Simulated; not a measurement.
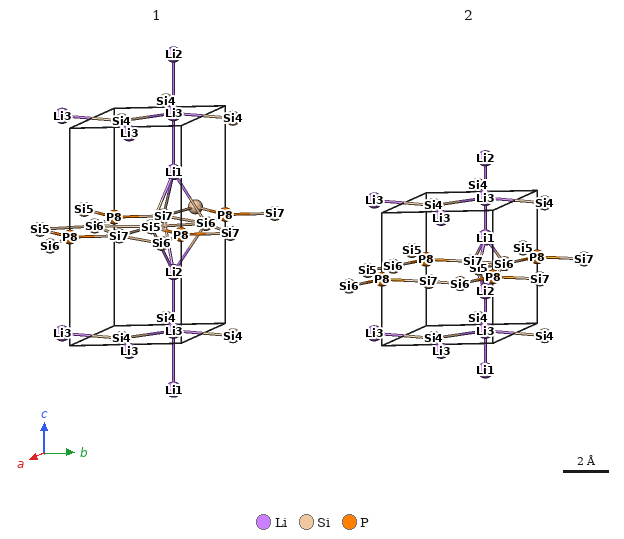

Two geometries of a crystal of Li$_{3}$Si$_{4}$P (a generated structure, set up in P-6) (coarse preliminary run), drawn at one scale. One is the start of a relaxation, the other its converged end. The picture is a ball-and-stick view of the cell of the calculation, seen slightly off an axis.

Computed with an electronic-structure code, DFT PBE, scalar-relativistic, plane waves, PAW. (plane-wave cutoff 420 eV; k-point mesh 6 × 6 × 4; occupations gaussian; smearing width 0.1 eV; no spin polarisation; cell and atoms relaxed; force threshold 0.04 eV/Å; at most 70 steps)

Which geometry has the lower energy?

Answer. Structure 1 is the relaxed one. Over 18 accepted moves (20 points after the start) the energy falls by 6597 meV per atom. Largest force component: 79 eV/Å at the start, 0.0062 eV/Å at the end. Pressure: 119.14 GPa at the start and 0.06 GPa at the end. At 2 points the geometry stayed and the basis and grid were re-selected for the new cell (energy shift of 38.5 meV per atom at most each time). The largest moves relative to the cell, 0.76 Å, are those of Si5, Si6 and Si7. Si5 goes along [1 −3 0]. Largest moves by element: Si 0.76 Å, Li 0.28 Å. P stays in place. The drawn cell changes as follows: a = b 5.025 → 5.034 Å (+0.2 %), c 6.089 → 9.967 Å (+63.7 %); the volume changes by +64.3 %. Some distances before and after: Li1–Li2 2.460 → 4.577 Å, Si5–Si6 3.855 → 2.546 Å, Li1–Si5 1.506 → 2.731 Å, Si5–Si6 (another image) 1.504 → 2.580 Å. Among the angles between lasting bonds that change: Si5–Si6–P8 172.7° → 130.5°, Si7–Si6–P8 112.7° → 70.5°, Li1–Si6–P8 117.3° → 95.7°. The space group stays P-6 (No. 174). The run took 7.1 min on 1 thread of Arm Neoverse N1, with other jobs on the host, peak memory 0.49 GiB.
